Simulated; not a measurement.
# BeSe (model cell, started as CsCl type): following an unstable mode, part 2 of 3

Wanted: the energy along a soft mode of BeSe (model cell, started as CsCl type) and the structure at the end.

DFT PBEsol, scalar-relativistic, plane waves, PAW; PAW set soft_1.

So far, highest frequency on the path or at a solved wavevector (cm⁻¹): step 2 (response at finite wavevector) 169. Also lowest frequency on the path (cm⁻¹): step 2 -295.

The structure was built from a prototype and need not be the compound's stable phase.

### Step 5. Energy along the mode, all amplitudes (two of the runs are shown above)

An imaginary frequency means negative curvature, so the energy should fall and then rise again as anharmonic terms take over.

Numbers from this step:

```yaml
depth_at_the_lowest_point_sampled: 149.1 meV/atom
largest_atomic_shift_at_that_point: 0.6 Å
```

The energy from the parent by largest atomic shift:

```
largest atomic shift (Å)  energy from the parent (meV/atom)
                   0.000                                  0
                   0.040                              -1.11
                   0.080                              -4.38
                   0.140                              -13.0
                   0.220                              -30.8
                   0.320                              -60.0
                   0.450                               -103
                   0.600                               -149
```

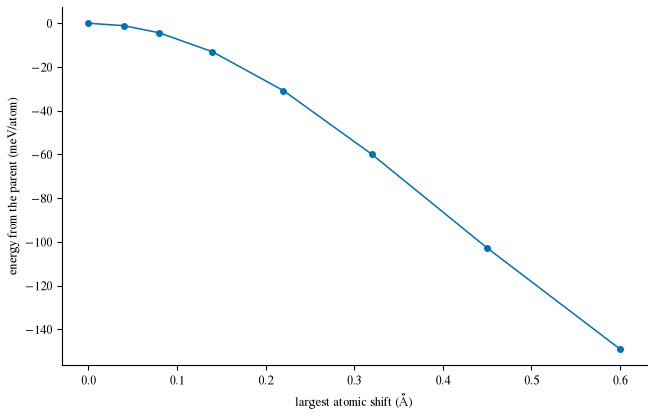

Energy from the parent against largest atomic shift.

Displacement at unit largest shift by atom:

```
atom  x (Å)  y (Å)  z (Å)  size
 Be1  -1.00   0.00   0.00  1.00
 Be2   1.00   0.00   0.00  1.00
 Se3   0.00   0.00   0.00  0.00
 Se4   0.00   0.00   0.00  0.00
```

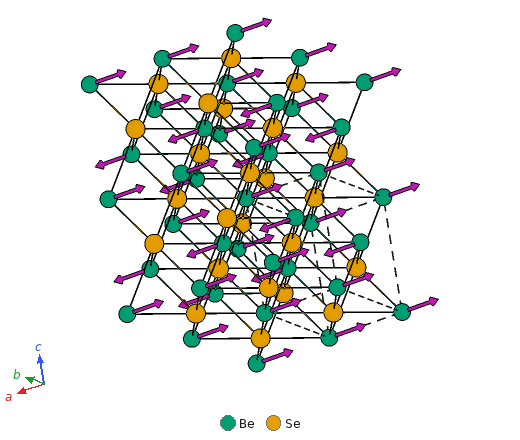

Displacement at unit largest shift as arrows, the longest 1 Å. 2×2×2 cells are drawn. Some periodic images of atoms are drawn too.

The lowest of the steps tried is the last one, at 0.6 Å, 149 meV/atom below the parent; the bottom of the well need not coincide with a step.

### Step 6. Relaxing from the distorted cell

Starting from the lowest point found, all atoms and the cell are let go, so that strain and other modes of the same symmetry can join in.

File input.yaml:

```yaml
crystal:
  lattice:
    - [-3.0656535084, 0.0, 0.0]
    - [0.0, -3.0656535084, -3.0656535084]
    - [0.0, -3.0656535084, 3.0656535084]
  atoms:
    - { symbol: Be, position: [0.1957168344, 0.5, 0.5] }
    - { symbol: Be, position: [-0.1957168344, 0.0, 0.0] }
    - { symbol: Se, position: [0.5, 0.0, 0.5] }
    - { symbol: Se, position: [0.5, 0.5, 0.0] }
kpoints:
  mp_grid: { grid: [14, 10, 10] }
hamiltonian:
  xc: pbesol
  pseudopotentials: { kind: paw, paw: { folder: soft_1 }, xc_functional: pbe }
scf:
  occupations: { method: methfessel_paxton, width: 0.2 }
output:
  forces: true
  stress: true
  eigenvalues: true
  write_density: true
  write_potential: true
  elf: true
  volumetric_format: npy
relax:
  adjacent_minimum: "off"
  f_tol: 0.002
  max_steps: 120
  cell: { stress_tol: 0.03 }
```

Started as:

```sh
> dft run input.yaml --threads 4 --pin off --max-ram 10240MiB --backend cpu --events-out ev --progress --plain --runs-dir out
```

Numbers of over 12 decimals in the logs are rounded to 6 here.

Output:

```text
[...]
Crystal: 4 atoms, lattice volume = 57.623 Å³
Basis set: ecut = 420 eV, 1139 PW (Γ), exchange–correlation on 48×60×60 points (8 copies of the dense FFT grid, shifted against one another)
Bands: 22, of which v1, the nominal top of the filled ones, is band 18 counted from 1 (17 counted from 0)
Symmetry: 16 space group operations
[...]
k-points: 168 of 1400
[...]
SCF iter   1: F=—  HF=-11028.013583 eV  |F-HF|=—  |Δ(HF+E_count)|=         —  Δρ=3.00e-2  dr2=4.07e-1  ethr=3.10e-3  ⟨swp⟩=6.4  Hψ=16467  notcnv=0
[...]
SCF iter   7: F=-11027.895691 eV  HF=-11027.895691 eV  |F-HF|=4.53e-9  |Δ(HF+E_count)|=   1.18e-7  S|Δr|=    0.00e0  Δρ=6.49e-6  dr2=1.89e-8  ethr=2.78e-10  ⟨swp⟩=9.0  Hψ=27338  notcnv=0
SCF 1 converged in 7 iterations: F = -11027.895691 eV  dr2 = 1.89e-8
[...]
relax step   1: F+E_penalty+E_count = -11027.89569140 eV  Δ(F+E_penalty+E_count) = +0.000e0 eV  max|allowed force component| = 5.534e-1 eV/Å  Δτ_max = 0.0000 Å  P = +6.687 GPa  Ω = 57.623 Å³  (7 SCF iters, dr2 threshold 1.00e-7 eV, accepted)
Crystal: 4 atoms, lattice volume = 63.587 Å³
Basis set: ecut = 420 eV, 1243 PW (Γ), exchange–correlation on 48×60×60 points (8 copies of the dense FFT grid, shifted against one another)
[...]
SCF iter   7: F=-11028.231075 eV  HF=-11028.231075 eV  |F-HF|=3.81e-9  |Δ(HF+E_count)|=   3.52e-8  S|Δr|=    0.00e0  Δρ=4.83e-6  dr2=1.03e-8  ethr=1.11e-9  ⟨swp⟩=10.7  Hψ=29810  notcnv=0
SCF 2 converged in 7 iterations: F = -11028.231075 eV  dr2 = 1.03e-8
  Residual-converged pass: ⟨swp⟩=1.0  Hψ=4368  notcnv=0  max |occ|·‖R‖ = 7.1e-9 eV (tolerance 1.0e-8 eV)  dr2=1.03e-8  dr2_onsite=4.69e-10  max |Δocc| = 1.0e-10
relax step   2: F+E_penalty+E_count = -11028.23107509 eV  Δ(F+E_penalty+E_count) = -3.354e-1 eV  max|allowed force component| = 6.381e-1 eV/Å  Δτ_max = 0.1470 Å  P = +1.149 GPa  Ω = 63.587 Å³  energy of the carried Pulay correction = -7.574e-4 eV  (7 SCF iters, dr2 threshold 4.00e-7 eV, accepted)
Crystal: 4 atoms, lattice volume = 69.037 Å³
Basis set: ecut = 420 eV, 1379 PW (Γ), exchange–correlation on 48×60×60 points (8 copies of the dense FFT grid, shifted against one another)
[...]
SCF iter   7: F=-11028.504638 eV  HF=-11028.504638 eV  |F-HF|=3.13e-9  |Δ(HF+E_count)|=   8.30e-8  S|Δr|=    0.00e0  Δρ=5.98e-6  dr2=2.42e-8  ethr=1.11e-9  ⟨swp⟩=11.9  Hψ=35104  notcnv=0
SCF 3 converged in 7 iterations: F = -11028.504638 eV  dr2 = 2.42e-8
[...]
relax step   3: F+E_penalty+E_count = -11028.50463769 eV  Δ(F+E_penalty+E_count) = -2.736e-1 eV  max|allowed force component| = 5.056e-1 eV/Å  Δτ_max = 0.1957 Å  P = -0.762 GPa  Ω = 69.037 Å³  energy of the carried Pulay correction = -1.388e-3 eV  (7 SCF iters, dr2 threshold 4.00e-7 eV, accepted)
[... from here on, the SCF cycles and remarks between the steps are left out ...]
relax step   4: F+E_penalty+E_count = -11028.69439246 eV  Δ(F+E_penalty+E_count) = -1.898e-1 eV  max|allowed force component| = 2.984e-1 eV/Å  Δτ_max = 0.1476 Å  P = -0.290 GPa  Ω = 72.622 Å³  energy of the carried Pulay correction = -1.774e-3 eV  (7 SCF iters, dr2 threshold 4.00e-7 eV, accepted)
relax step   5: F+E_penalty+E_count = -11028.80649059 eV  Δ(F+E_penalty+E_count) = -1.121e-1 eV  max|allowed force component| = 1.344e-1 eV/Å  Δτ_max = 0.1021 Å  P = +0.835 GPa  Ω = 75.179 Å³  energy of the carried Pulay correction = -2.037e-3 eV  (7 SCF iters, dr2 threshold 4.00e-7 eV, accepted)
relax step   6: F+E_penalty+E_count = -11028.86002968 eV  Δ(F+E_penalty+E_count) = -5.354e-2 eV  max|allowed force component| = 4.291e-2 eV/Å  Δτ_max = 0.1256 Å  P = -0.883 GPa  Ω = 80.229 Å³  energy of the carried Pulay correction = -2.528e-3 eV  (6 SCF iters, dr2 threshold 4.00e-7 eV, accepted)
relax step   7: F+E_penalty+E_count = -11028.87448413 eV  Δ(F+E_penalty+E_count) = -1.445e-2 eV  max|allowed force component| = 5.058e-3 eV/Å  Δτ_max = 0.0307 Å  P = +0.061 GPa  Ω = 81.330 Å³  energy of the carried Pulay correction = -2.630e-3 eV  (5 SCF iters, dr2 threshold 4.00e-7 eV, accepted)
relax step   8: F+E_penalty+E_count = -11028.87486179 eV  Δ(F+E_penalty+E_count) = -3.777e-4 eV  max|allowed force component| = 1.273e-4 eV/Å  Δτ_max = 0.0045 Å  P = +0.011 GPa  Ω = 81.061 Å³  energy of the carried Pulay correction = -2.605e-3 eV  (4 SCF iters, dr2 threshold 1.26e-7 eV, accepted)
relax step   9: F+E_penalty+E_count = -11028.92444711 eV  Δ(F+E_penalty+E_count) = -4.959e-2 eV  max|allowed force component| = 4.135e-4 eV/Å  Δτ_max = 0.0000 Å  P = +0.856 GPa  Ω = 81.061 Å³  stress off target by 1.95e0 GPa  SCF on the basis re-selected at this cell (its energy is not comparable with the rows above)  (8 SCF iters)
relax step  10: F+E_penalty+E_count = -11028.95050904 eV  Δ(F+E_penalty+E_count) = -2.606e-2 eV  max|allowed force component| = 5.167e-2 eV/Å  Δτ_max = 0.0361 Å  P = +0.392 GPa  Ω = 84.015 Å³  energy of the carried Pulay correction = -2.152e-4 eV  (5 SCF iters, dr2 threshold 4.00e-7 eV, accepted)
relax step  11: F+E_penalty+E_count = -11028.97053996 eV  Δ(F+E_penalty+E_count) = -2.003e-2 eV  max|allowed force component| = 1.119e-2 eV/Å  Δτ_max = 0.0565 Å  P = +0.119 GPa  Ω = 87.570 Å³  energy of the carried Pulay correction = -5.565e-4 eV  (5 SCF iters, dr2 threshold 4.00e-7 eV, accepted)
relax step  12: F+E_penalty+E_count = -11028.97729404 eV  Δ(F+E_penalty+E_count) = -6.754e-3 eV  max|allowed force component| = 2.383e-2 eV/Å  Δτ_max = 0.0003 Å  P = +0.114 GPa  Ω = 90.631 Å³  energy of the carried Pulay correction = -9.389e-4 eV  (4 SCF iters, dr2 threshold 4.00e-7 eV, accepted)
relax step  13: F+E_penalty+E_count = -11028.97927516 eV  Δ(F+E_penalty+E_count) = -1.981e-3 eV  max|allowed force component| = 4.414e-3 eV/Å  Δτ_max = 0.0334 Å  P = -0.054 GPa  Ω = 92.641 Å³  energy of the carried Pulay correction = -1.221e-3 eV  (5 SCF iters, dr2 threshold 5.81e-8 eV, accepted)
relax step  14: F+E_penalty+E_count = -11028.97933116 eV  Δ(F+E_penalty+E_count) = -5.600e-5 eV  max|allowed force component| = 5.862e-4 eV/Å  Δτ_max = 0.0064 Å  P = +0.008 GPa  Ω = 92.999 Å³  energy of the carried Pulay correction = -1.270e-3 eV  (5 SCF iters, dr2 threshold 2.36e-8 eV, accepted)
relax step  15: F+E_penalty+E_count = -11028.98199585 eV  Δ(F+E_penalty+E_count) = -2.665e-3 eV  max|allowed force component| = 7.637e-4 eV/Å  Δτ_max = 0.0000 Å  P = +0.041 GPa  Ω = 92.999 Å³  stress off target by 1.06e-1 GPa  SCF on the basis re-selected at this cell (its energy is not comparable with the rows above)  (8 SCF iters)
relax step  16: F+E_penalty+E_count = -11028.98246536 eV  Δ(F+E_penalty+E_count) = -4.695e-4 eV  max|allowed force component| = 1.524e-3 eV/Å  Δτ_max = 0.0093 Å  P = +0.020 GPa  Ω = 94.122 Å³  energy of the carried Pulay correction = -6.491e-5 eV  (5 SCF iters, dr2 threshold 2.79e-8 eV, accepted)
relax step  17: F+E_penalty+E_count = -11028.98262709 eV  Δ(F+E_penalty+E_count) = -1.617e-4 eV  max|allowed force component| = 1.602e-3 eV/Å  Δτ_max = 0.0051 Å  P = +0.005 GPa  Ω = 95.235 Å³  energy of the carried Pulay correction = -1.352e-4 eV  (5 SCF iters, dr2 threshold 8.65e-9 eV, accepted)
relax step  18: F+E_penalty+E_count = -11028.98262860 eV  Δ(F+E_penalty+E_count) = -1.504e-6 eV  max|allowed force component| = 7.175e-4 eV/Å  Δτ_max = 0.0002 Å  P = +0.001 GPa  Ω = 95.624 Å³  energy of the carried Pulay correction = -1.612e-4 eV  (6 SCF iters, accepted)
relax step  19: F+E_penalty+E_count = -11028.98262423 eV  Δ(F+E_penalty+E_count) = +4.364e-6 eV  max|allowed force component| = 1.776e-4 eV/Å  Δτ_max = 0.0007 Å  P = +0.000 GPa  Ω = 95.720 Å³  energy of the carried Pulay correction = -1.678e-4 eV  (6 SCF iters, accepted)
Basis set: ecut = 420 eV, 1863 PW (Γ), exchange–correlation on 64×64×64 points (8 copies of the dense FFT grid, shifted against one another)
[...]
SCF iter   7: F=-11028.982784 eV  HF=-11028.982784 eV  |F-HF|=3.64e-12  |Δ(HF+E_count)|=  1.84e-10  S|Δr|=    0.00e0  Δρ=4.30e-8  dr2=1.33e-12  ethr=1.00e-12  ⟨swp⟩=6.0  Hψ=15679  notcnv=0
SCF 20 converged in 7 iterations: F = -11028.982784 eV  dr2 = 1.33e-12
relax step  20: F+E_penalty+E_count = -11028.98278353 eV  Δ(F+E_penalty+E_count) = -1.593e-4 eV  max|allowed force component| = 1.858e-4 eV/Å  Δτ_max = 0.0000 Å  P = -0.002 GPa  Ω = 95.720 Å³  stress off target by 2.10e-3 GPa  SCF on the basis re-selected at this cell (its energy is not comparable with the rows above)  (7 SCF iters)
[...]
SCF converged after 7 iterations
[...]
Free energy (F): -11028.982784 eV
[...]
Internal energy: -11028.977373 eV  (E = F + TS)
E sigma→0 (E₀):  -11028.981431 eV
Entropy (-TS):   -0.005411 eV (-1.353 meV/atom)
Fermi energy:    4.053752 eV
[...]
--- Forces (eV/Å), atoms counted from 1 ---
  atom   1  Be     0.00018582    -0.00000000    -0.00000000
  atom   2  Be    -0.00018582     0.00000000     0.00000000
  atom   3  Se    -0.00000000    -0.00000000     0.00000000
  atom   4  Se     0.00000000     0.00000000    -0.00000000
  max |Σ_I F_I| component: 8.67e-19 eV/Å
--- Stress (GPa, compression-positive) ---
       -0.000716      -0.000000       0.000000
       -0.000000      -0.002097      -0.000000
        0.000000      -0.000000      -0.002097
  P = ⅓ Tr σ = -0.0016 GPa (-0.016 kbar)
--- Band table (eV; the first three rows and the last of 168) ---
  k-point 0: bands = [... 14 lower, 0.8067, 2.3179, 2.3179, 3.6061, 3.7666, 5.7924, 7.9217, 9.0890]
  k-point 1: bands = [... 14 lower, 0.8643, 2.1195, 2.1260, 3.6939, 3.7714, 5.9968, 7.9526, 8.9960]
  k-point 2: bands = [... 14 lower, 1.0352, 1.6349, 1.6481, 3.4666, 4.2619, 6.4537, 8.0186, 9.0861]
  k-point 167: bands = [... 14 lower, 1.8606, 1.8606, 4.4238, 4.4238, 4.9451, 4.9451, 8.1857, 8.1857]
--- Relaxed structure (17 steps of the walk, 17 accepted, 3 SCFs on fresh bases) ---
  F+E_penalty+E_count = -11028.98278353 eV   max|allowed force component| = 1.858e-4 eV/Å   (the final SCF, on the basis selected at the relaxed cell)
  cell:  # Å, volume = 95.7205 Å³
    - [-4.568581, 0, 0]
    - [0, -3.236658, -3.236658]
    - [0, -3.236658, 3.236658]
  atoms:
    - { symbol: Be, position: [0.462637, 0.500000, 0.500000] }
    - { symbol: Be, position: [-0.462637, 0, 0] }
    - { symbol: Se, position: [0.5, 0.0, 0.500000] }
    - { symbol: Se, position: [0.5, 0.500000, 0.0] }
```

It took 84 s on 4 threads of Intel Xeon Platinum 8488C (Sapphire Rapids), shared host; peak memory 0.68 GiB.

The steps of the relaxation:

```
step  energy less that of the first step (eV)  largest force component (eV/Å)  pressure (GPa)  volume (Å³)
   1                                   0.0000                          0.5534            6.69        57.62
   2                                  -0.3354                          0.6381            1.15        63.59
   3                                  -0.6089                          0.5056           -0.76        69.04
   4                                  -0.7987                          0.2984           -0.29        72.62
   5                                  -0.9108                          0.1344            0.83        75.18
   6                                  -0.9643                          0.0429           -0.88        80.23
   7                                  -0.9788                          0.0051            0.06        81.33
   8                                  -0.9792                          0.0001            0.01        81.06
  9*                                  -1.0288                          0.0004            0.86        81.06
  10                                  -1.0548                          0.0517            0.39        84.02
  11                                  -1.0748                          0.0112            0.12        87.57
  12                                  -1.0816                          0.0238            0.11        90.63
  13                                  -1.0836                          0.0044           -0.05        92.64
  14                                  -1.0836                          0.0006            0.01        93.00
 15*                                  -1.0863                          0.0008            0.04        93.00
  16                                  -1.0868                          0.0015            0.02        94.12
  17                                  -1.0869                          0.0016            0.01        95.24
  18                                  -1.0869                          0.0007            0.00        95.62
  19                                  -1.0869                          0.0002            0.00        95.72
 20*                                  -1.0871                          0.0002            0.00        95.72
```

Relaxation steps marked * repeat the geometry before them on a plane-wave basis chosen anew for their cell, so energy and pressure can jump there.

The run keeps the 16 symmetry operations that it works with, so distortions that break them were not tested.

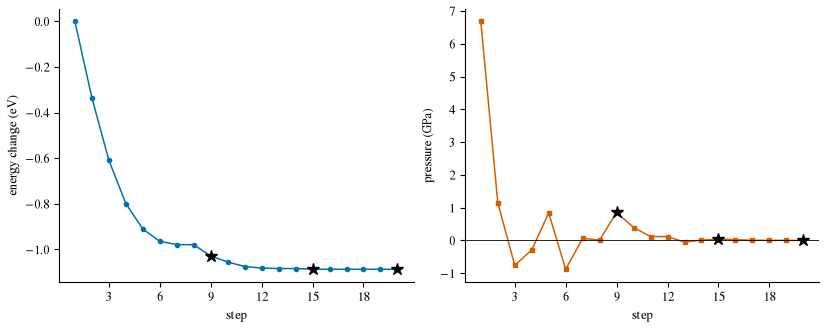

Energy and pressure along the relaxation. Stars mark steps on a basis chosen anew.

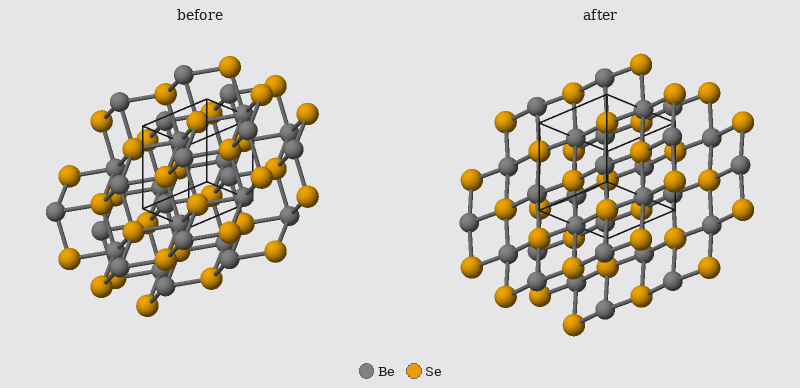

Before and after, at one scale.

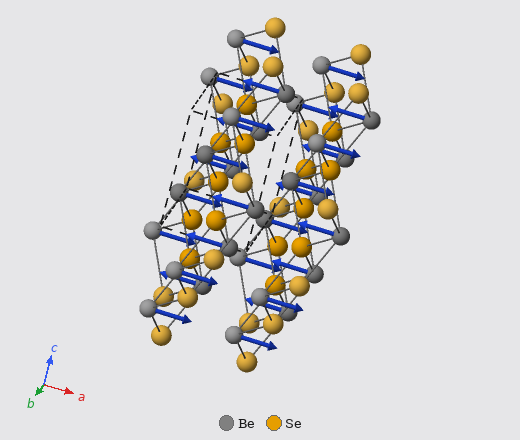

Displacements in the relaxation, scaled, measured against the changing cell; the longest in the cell stands for 1.22 Å. 2×2×1 cells are drawn. Some periodic images of atoms are drawn too.

```
     cell as run  before  after   change
           a (Å)   3.066  4.569  +49.0 %
           b (Å)   4.335  4.577   +5.6 %
           c (Å)   4.335  4.577   +5.6 %
volume (Å³/atom)   14.41  23.93  +66.1 %
```

The atoms that moved most (Å, as changes of fractional coordinates times the final cell):

```
atom      dx     dy     dz  length
 Be1  -1.219  0.000  0.000   1.219
 Be2   1.219  0.000  0.000   1.219
```

The relaxed structure:

```xyz
4
Lattice="-4.5686 0.0000 0.0000 0.0000 -3.2367 -3.2367 0.0000 -3.2367 3.2367" Properties=species:S:1:pos:R:3 pbc="T T T"
Be   -2.1136   -3.2367    0.0000
Be    2.1136    0.0000    0.0000
Se   -2.2843   -1.6183    1.6183
Se   -2.2843   -1.6183   -1.6183
```

This step gave:

| Quantity | Value |
| --- | --- |
| pressure | -0.001637 GPa |
| volume per atom | 23.93 Å³ |

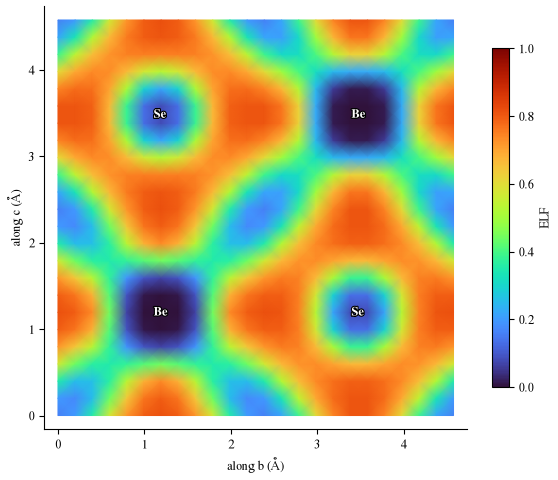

ELF in the bc plane at fractional x = 0.500, with atoms of Be and Se within 0.2 Å of it. It is the smooth field of the valence electrons, not physical close to the nuclei. The map starts off the cell's origin, so that atoms lie inside it.

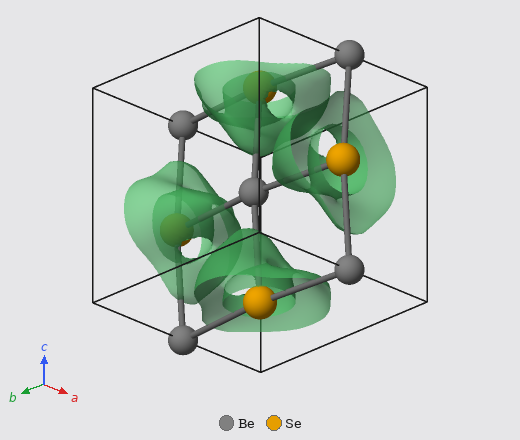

Surface of ELF = 0.75.

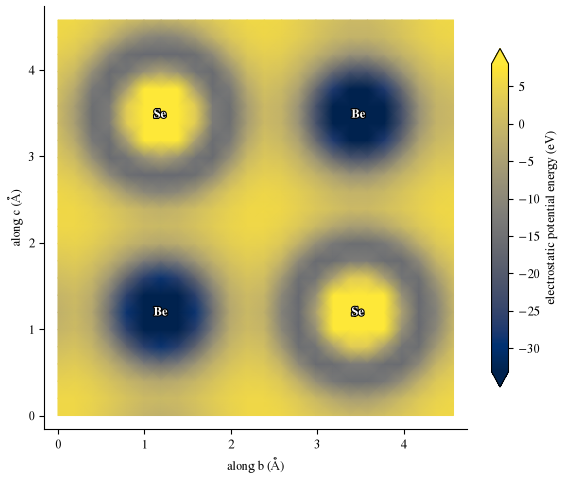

Electrostatic potential energy in the bc plane at fractional x = 0.500, with atoms of Be and Se within 0.2 Å of it. With pseudopotentials it is smooth inside the atoms' cores, unlike the true potential. The map starts off the cell's origin, so that atoms lie inside it.

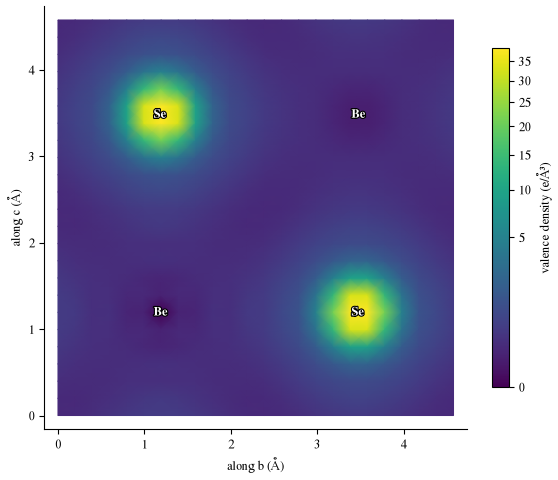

Valence density in the bc plane at fractional x = 0.500, with atoms of Be and Se within 0.2 Å of it. It is the smooth field of the valence electrons, not physical close to the nuclei. The map starts off the cell's origin, so that atoms lie inside it. The colour scale is stretched toward low values.

The distorted start has space group P4/nmm; the relaxation ends in P4/nmm.

### Step 7. The new phase in its own primitive cell

The relaxed structure is symmetrised, reduced to its primitive cell and relaxed tightly, as its phonons need.

input.yaml, the sections that differ from step 6:

```yaml
crystal:
  lattice:
    - [4.5773251542, 0.0, 0.0]
    - [0.0, 4.5773251542, 0.0]
    - [0.0, 0.0, 4.5685806611]
  atoms:
    - { symbol: Be, position: [0.5, 0.0, 0.4626367731] }
    - { symbol: Be, position: [0.0, 0.5, 0.5373632269] }
    - { symbol: Se, position: [0.0, 0.0, 0.5] }
    - { symbol: Se, position: [0.5, 0.5, 0.5] }
kpoints:
  mp_grid: { grid: [10, 10, 10] }
output:
  forces: true
  stress: true
  eigenvalues: true
relax:
  adjacent_minimum: "off"
  f_tol: 0.001
  max_steps: 60
  cell: { stress_tol: 0.01 }
# hamiltonian, scf: as in step 6
```

Output:

```text
[...]
Crystal: 4 atoms, lattice volume = 95.720 Å³
Basis set: ecut = 420 eV, 1863 PW (Γ), exchange–correlation on 64×64×64 points (8 copies of the dense FFT grid, shifted against one another)
Bands: 22, of which v1, the nominal top of the filled ones, is band 18 counted from 1 (17 counted from 0)
Symmetry: 16 space group operations
[...]
k-points: 126 of 1000
[...]
--- Relaxed structure (1 steps of the walk, 1 accepted, 1 SCFs on fresh bases) ---
[...]
cell:  # Å, volume = 95.7205 Å³
    - [4.5773251542, 0.0, 0.0]
    - [0.0, 4.5773251542, 0.0]
    - [0.0, 0.0, 4.5685806611]
  atoms:
    - { symbol: Be, position: [0.5, 0.0, 0.462637] }
    - { symbol: Be, position: [0.0, 0.5, 0.537363] }
    - { symbol: Se, position: [0.0, 0.0, 0.500000] }
    - { symbol: Se, position: [0.5, 0.5, 0.500000] }
[key lines of the parts left out:]
SCF converged after 5 iterations
Free energy (F): -11028.982784 eV
Fermi energy:    4.053752 eV
P = ⅓ Tr σ = -0.0016 GPa (-0.016 kbar)
```

Run time: 6.7 s. Hardware: 4 threads; peak memory 0.61 GiB; 24 s of CPU time.

Little changed from the start: no atom moved by 0.005 Å and no cell edge by 0.1 %.

This step gave:

```yaml
pressure: -0.001632 GPa
```

The largest force component left is 0.19 meV/Å and the pressure is -0.002 GPa, within the tolerances set. The cell now holds 23.93 Å³/atom.

(Continued in part 3 of 3.)

[Logs are printed without paths, hosts, clocks, repeated set-up lines and the standing remarks that a program may print on its own settings, such as how far it seeks lower states.]

[Hosts, paths, dates, database ids (printed as entryN), source tags and the programs' standing remarks are cut or masked in the printed files.]
